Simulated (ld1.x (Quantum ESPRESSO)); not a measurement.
# Oxygen: generating and testing an ultrasoft potential

Task: generate the file, and judge it by its errors in other configurations, its logarithmic derivatives, its ghosts and its cutoff.

The numbers are computed with ld1.x (Quantum ESPRESSO) 7.5 (LDA (PW92), scalar-relativistic, spin-unpolarised reference atom).

**1. Starting point**

The settings as typed:

- element: oxygen (O, Z = 8)
- type: ultrasoft
- frozen core: none
- valence charge: 8
- reference configuration: 1s2 2s2 2p4
- partial waves: 1s (bound): rcut 0.30, rcutus 0.35 bohr; 2s (bound): rcut 0.30, rcutus 0.35 bohr; 2p (bound): rcut 1.15, rcutus 1.35 bohr; 2p channel at 0.3 Ry: rcut 1.15, rcutus 1.35 bohr; 3d channel at 0.05 Ry: rcut 0.90, rcutus 1.20 bohr; 3d channel at 0.85 Ry: rcut 0.90, rcutus 1.20 bohr
- local potential: all-electron potential smoothed inside 0.35 bohr (lloc = -1)
- core correction: not asked for
- augmentation charge: PSQ, inside the norm-conserving radii

The nodes and maxima of the atom's own shells, from an earlier all-electron run, set the scale for the radii.

All-electron outer shells of the reference configuration (LDA (PW92), scalar-relativistic, ld1.x):

```
shell  level (eV)  outermost node (bohr)  outermost maximum (bohr)
   1s     -510.87                      –                      0.13
   2s      -23.75                   0.28                      0.88
   2p       -9.20                      –                      0.82
```

**2. The generation run**

Input file O.in:

```
 &input
   title='O', zed=8., rel=1, dft='PW', iswitch=3,
   config='[He] 2s2 2p4 3d-2',
   nld=3, rlderiv=1.50, eminld=-40.0, emaxld=5.0, deld=0.1
 /
 &inputp
   pseudotype=3, tm=.true., lloc=-1, rcloc=0.35,
   nlcc=.false.,
   which_augfun='PSQ', rmatch_augfun_nc=.true.,
   file_pseudopw='O.UPF', file_wfcaegen='ae.wfc', file_wfcncgen='nc.wfc', file_beta='beta', file_chi='chi', file_wfcusgen='us.wfc'
 /
6
1S  1  0   2.00   0.00  0.30  0.35  0.0
2S  2  0   2.00   0.00  0.30  0.35  0.0
2P  2  1   4.00   0.00  1.15  1.35  0.0
2P  2  1   0.00   0.30  1.15  1.35  0.0
3D  3  2  -2.00   0.05  0.90  1.20  0.0
3D  3  2  -2.00   0.85  0.90  1.20  0.0
 &test
   configts(1)='1s2 2s2 2p4'
 /
```

Command:

```
$ ld1.x < O.in > O.out
```

What the program wrote to O.out (without the banner and most projector matrices):

```text
     Program LD1 v.7.5
     --------------------------- All-electron run ----------------------------

     O
     scalar relativistic calculation

     atomic number is  8.00
     dft =PW   lsd =0 sic =0 latt =0  beta=0.20 tr2=1.0E-14
     Exchange-correlation= PW
                           (   1   4   0   0   0   0   0)
     mesh =1095 r(mesh) =  99.04343 a.u. xmin = -7.00 dx = 0.01250
     1 Ry =  13.60569312 eV, c = 137.03599908

     n l     nl                  e(Ry)          e(Ha)          e(eV)
     1 0     1S 1( 2.00)       -37.5480       -18.7740      -510.8670
     2 0     2S 1( 2.00)        -1.7458        -0.8729       -23.7535
     2 1     2P 1( 4.00)        -0.6760        -0.3380        -9.1976

     final scf error:  1.3E-15 reached in  28 iterations

     Etot =    -149.052510 Ry,     -74.526255 Ha,   -2027.962713 eV

     Ekin =     148.546932 Ry,      74.273466 Ha,    2021.083973 eV
     Encl =    -354.760019 Ry,    -177.380009 Ha,   -4826.755947 eV
     Eh   =      72.705171 Ry,      36.352585 Ha,     989.204239 eV
     Exc  =     -15.544594 Ry,      -7.772297 Ha,    -211.494978 eV

     normalization and overlap integrals

     s(1S/1S) =  1.000000  <r> =   0.2007  <r2> =    0.0544  r(max) =   0.1298
     s(2S/2S) =  1.000000  <r> =   1.1472  <r2> =    1.6041  r(max) =   0.8786
     s(2P/2P) =  1.000000  <r> =   1.2642  <r2> =    2.1308  r(max) =   0.8151

     ------------------------ End of All-electron run ------------------------

     --------------------- Generating US pseudopotential ---------------------

      Generating local potential from pseudized AE potential:
      Matching radius rcloc =   0.3500

      Local pseudo, rcloc= 0.348 Estimated cut-off energy=   191.35 Ry
      Wfc-us  1S rcutus= 0.348  Estimated cut-off energy=   414.12 Ry
      Wfc-us  2S rcutus= 0.348  Estimated cut-off energy=   873.81 Ry
      Wfc-us  2P rcutus= 1.344  Estimated cut-off energy=    43.12 Ry
      Wfc-us  2P rcutus= 1.344  Estimated cut-off energy=    48.49 Ry
      Wfc-us  3D rcutus= 1.186  Estimated cut-off energy=    72.14 Ry
      Wfc-us  3D rcutus= 1.186  Estimated cut-off energy=    72.83 Ry

     Q pseudized with Bessel functions
     Expected ecutrho=    3857.6609 due to l1=  0   l2=  2

     ------------------- End of pseudopotential generation -------------------

     [... the all-electron block is printed once more ...]


     Computing logarithmic derivative in   1.49455
     Computing logarithmic derivative in   1.49455
     Computing the partial wave expansion
     R is outside the sphere for l=    0 j= 0.00
     R is outside the sphere for l=    0 j= 0.00
     R is outside the sphere for l=    1 j= 0.00
     R is outside the sphere for l=    1 j= 0.00
     R is outside the sphere for l=    2 j= 0.00
     R is outside the sphere for l=    2 j= 0.00

     ---------------------- Testing the pseudopotential ----------------------

     O
     scalar relativistic calculation

     atomic number is  8.00   valence charge is  8.00
     dft =PW   lsd =0 sic =0 latt =0  beta=0.20 tr2=1.0E-14
     mesh =1095 r(mesh) =  99.04343 xmin = -7.00 dx = 0.01250

     n l     nl             e AE (Ry)        e PS (Ry)    De AE-PS (Ry)
     1 0     1S   1( 2.00)      -37.54803      -37.54741       -0.00063
     2 0     2S   1( 2.00)       -1.74585       -1.74558       -0.00026
     2 1     2P   1( 4.00)       -0.67601       -0.67597       -0.00004

     eps = 2.2E-15  iter =  9

     Etot =    -149.052510 Ry,     -74.526255 Ha,   -2027.962713 eV
     Etotps =  -150.201037 Ry,     -75.100519 Ha,   -2043.589222 eV

     Ekin =      78.640136 Ry,      39.320068 Ha,    1069.953554 eV
     Encl =    -267.661636 Ry,    -133.830818 Ha,   -3641.722082 eV
     Ehrt =      73.837001 Ry,      36.918500 Ha,    1004.603574 eV
     Ecxc =     -15.492254 Ry,      -7.746127 Ha,    -210.782854 eV
     Epseu=     -19.524284 Ry,      -9.762142 Ha,    -265.641414 eV

     ---------------------- End of pseudopotential test ----------------------
```

It took 2.3 s on 1 thread of Neoverse-V1, shared host. (Generation and the later configuration tests together.)

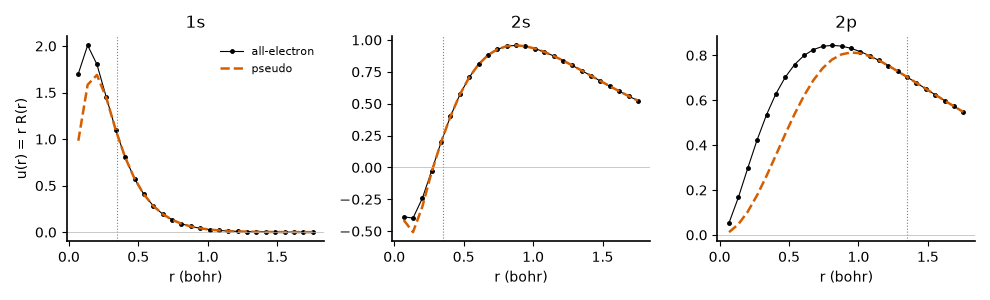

Bound waves of the atom and their pseudo partners (1s, 2s, 2p), with the matching radii dotted. The curves join 26 sampled radii.

**3. Testing the new file in other configurations**

Input file O.test.in:

```
 &input
   title='O', zed=8., rel=1, dft='PW', iswitch=2,
   config='[He] 2s2 2p4 3d-2'
 /
 &test
   file_pseudo='O.UPF', nconf=10,
   configts(1)='1s2 2s2 2p4',
   configts(2)='1s2 2s2 2p3',
   configts(3)='1s2 2s2 2p2',
   configts(4)='1s2 2s2 2p1',
   configts(5)='1s2 2s2 2p4.3',
   configts(6)='1s2 2s1 2p5',
   configts(7)='1s2 2s2 2p0',
   configts(8)='1s2 2s2 2p3.5',
   configts(9)='1s2 2s2 2p4', lsdts(9)=1,
   configts(10)='1s2 2s2 2p3', lsdts(10)=1
 /
```

Command:

```
$ ld1.x < O.test.in > O.test.out
```

O.test.out, the pseudopotential blocks, shortened:

```text
     ---------------------- Testing the pseudopotential ----------------------

     O
     scalar relativistic calculation

     atomic number is  8.00   valence charge is  8.00
     dft =PW   lsd =0 sic =0 latt =0  beta=0.20 tr2=1.0E-14
     mesh =1095 r(mesh) =  99.04343 xmin = -7.00 dx = 0.01250

     n l     nl             e AE (Ry)        e PS (Ry)    De AE-PS (Ry)
     1 0     1S   1( 2.00)      -37.54803      -37.54741       -0.00063
     2 0     2S   1( 2.00)       -1.74585       -1.74558       -0.00026
     2 1     2P   1( 4.00)       -0.67601       -0.67597       -0.00004

     eps = 2.2E-15  iter =  9

     Etot =    -149.052510 Ry,     -74.526255 Ha,   -2027.962713 eV
     Etotps =  -150.201037 Ry,     -75.100519 Ha,   -2043.589222 eV

     Ekin =      78.640136 Ry,      39.320068 Ha,    1069.953554 eV
     Encl =    -267.661636 Ry,    -133.830818 Ha,   -3641.722082 eV
     Ehrt =      73.837001 Ry,      36.918500 Ha,    1004.603574 eV
     Ecxc =     -15.492254 Ry,      -7.746127 Ha,    -210.782854 eV
     Epseu=     -19.524284 Ry,      -9.762142 Ha,    -265.641414 eV

     ---------------------- End of pseudopotential test ----------------------

     ---------------------- Testing the pseudopotential ----------------------

     O
     [...]
     n l     nl             e AE (Ry)        e PS (Ry)    De AE-PS (Ry)
     1 0     1S   1( 2.00)      -38.93359      -38.99952        0.06593  !
     2 0     2S   1( 2.00)       -2.89585       -2.90706        0.01121  !
     2 1     2P   1( 3.00)       -1.80734       -1.82680        0.01946  !

     eps = 7.3E-15  iter = 23

     Etot =    -147.833561 Ry,     -73.916780 Ha,   -2011.378058 eV
     Etotps =  -148.973510 Ry,     -74.486755 Ha,   -2026.887867 eV
     dEtot_ae =       1.218950 Ry
     dEtot_ps =       1.227527 Ry,   Delta E=      -0.008577 Ry

     [...]
     ---------------------- End of pseudopotential test ----------------------
```

8 tests gave no usable energy difference (1s2 2s2 2p2; 1s2 2s2 2p1; 1s2 2s2 2p4.3; 1s2 2s1 2p5; others); the test run stopped with "negative rho".

Excitation and ionisation energies from 1s2 2s2 2p4, with the error of the potential.

| valence configuration | charge | ΔE all-electron (eV) | error AE − PS (meV) |
| --- | --- | --- | --- |
| 1s2 2s2 2p3 | +1 | 16.585 | -117 |

**4. Does it scatter like the atom?**

Taken from the files of the generation run. The phase is arctan(r·u′/u) with u = r·R, unwrapped, with energies in Ry. A pole is an energy at which the radial function vanishes at the test radius. The pseudo phase is shifted by a multiple of π to meet the all-electron one at the reference energy. Levels narrower than the energy grid can be missing from the poles. Left out: d, where the overlap operator is not positive , so their phases aren't trusted. The last column is the largest difference on the grid between −1 and +1 Ry.

```tsv
channel	radius (bohr)	reference (Ry)	poles AE	poles PS	window around the reference with phases within 0.05 rad (Ry)	largest difference near zero (rad)
s	1.50	-1.75	0.17	0.18	the whole range	0.000
p	1.50	-0.68	0.98	0.98	the whole range	0.000
```

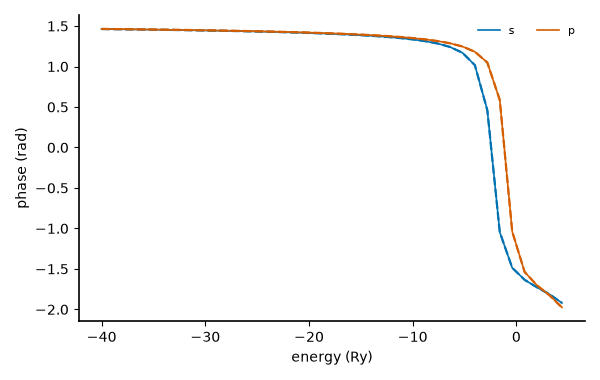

Phases by channel: all-electron solid, pseudo dashed.

**5. Cutoff and ghost test in a Bessel basis**

This step uses the generator's waves and projectors in a separate script. Basis: spherical Bessel functions vanishing at 20 bohr, q² up to the cutoff; potential fixed at the reference.

Even at 400 Ry an occupied level stays 92 mRy from its reference, so no cutoffs are read. The overlap operator is not positive in d (lowest eigenvalue -58.557), so the test is not defined there. The ghost test is not conclusive.

**6. Summary of results**

| quantity | value |
| --- | --- |
| cutoffs | not determined |
| bound ghosts | not determined |
| largest test error (AE − PS) | -117 meV, for 1s2 2s2 2p3 (8 tests unsolved) |
| largest phase difference near zero energy, channels read | 0.000 rad |
| lowest eigenvalue of the overlap (Bessel basis) | -58.557 (d) |
| density cutoff estimated by the generator | 3858 Ry |

What this shows: The overlap operator is not positive definite in d, so a plane-wave run would break down once the basis is large enough. By total energies transferability is poor: the largest error is 117 meV on 16.6 eV, for 1s2 2s2 2p3. The test run broke off, so later configurations gave nothing; the verdict rests on few tests. Even at 400 Ry an occupied level stays 92 mRy from its reference, so no cutoffs are read. Ghosts could not be judged. Near zero energy the phases of the channels with partial waves that could be evaluated agree within 0.001 rad. All of this concerns the isolated atom, not yet a solid.
